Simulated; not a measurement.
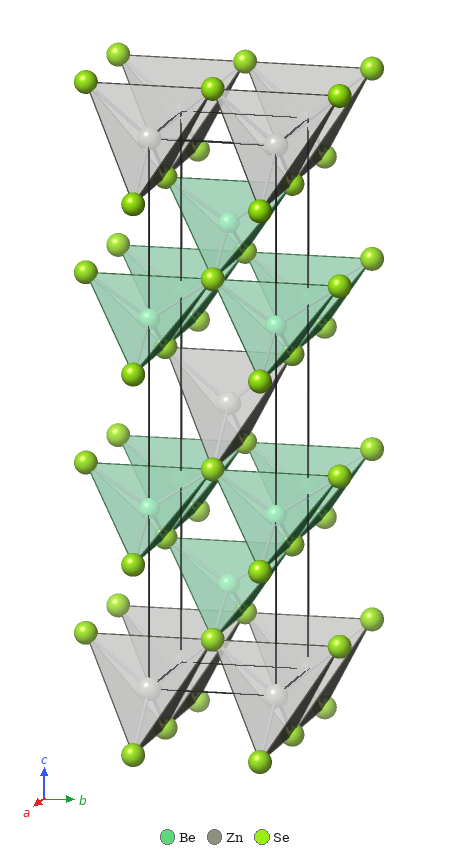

An orthographic polyhedral view of the structure, slightly off an axis. Thin lines show the conventional unit cell, with boundary atoms drawn in all their periodic places. A few atoms beyond the faces are included.

Be$_{2}$ZnSe$_{3}$, space group I-4m2 (No. 119), a = 3.774 Å, b = 3.774 Å, c = 16.257 Å, α = 90.00°, β = 90.00°, γ = 90.00°. Starting structure: a structure type filled with these elements by a generator (whether the compound takes this form wasn't checked). Earlier steps of the study, as a rule a relaxation of our own, may have changed the cell and positions, so they can lie some per cent off the listed ones. An electronic-structure calculation with the program was run on it.

This one geometry was computed with an electronic-structure code (DFT, plane waves, PAW) at three levels of theory: r2SCAN, LDA and PBE.

> Which level gives the highest pressure at this volume, and what does that say about its equilibrium volume?

Highest: PBE (0.0 GPa), which points to the largest equilibrium volume. Lowest, with the smallest volume: LDA (-4.7 GPa). Levels within 0.5 GPa of each other can't be told apart.

> How does the band gap change with the level of theory?

LDA: a gap of 2.46 eV, direct; PBE: a gap of 2.65 eV, indirect; r2SCAN: a gap of 3.11 eV, indirect.

> Collect the results in a table.

| level | cutoff (eV) | k-mesh of the run's cell | gap (eV) | pressure (GPa) |
| --- | --- | --- | --- | --- |
| r2SCAN | 500 | 8×8×8 | 3.11 | -1.3 |
| LDA | 420 | 8×8×8 | 2.46 | -4.7 |
| PBE | 420 | 8×8×8 | 2.65 | 0.0 |

Gaps are taken on the k-mesh, the band path or extra points of each run.

Wall-clock times with 6 atoms in the input: PBE single point, 1.9 min; LDA single point, 1.9 min; r2SCAN single point, 2.6 min. They ran on one thread of Intel Xeon 6975P-C (Granite Rapids). Launch command: `dft run input.yaml --threads 1 --pin off --max-ram 2560MiB --backend cpu --events-out ev --progress --plain --runs-dir out`. This isn't a like-for-like benchmark. The hosts were shared, so the times are rough. The program was a development build.
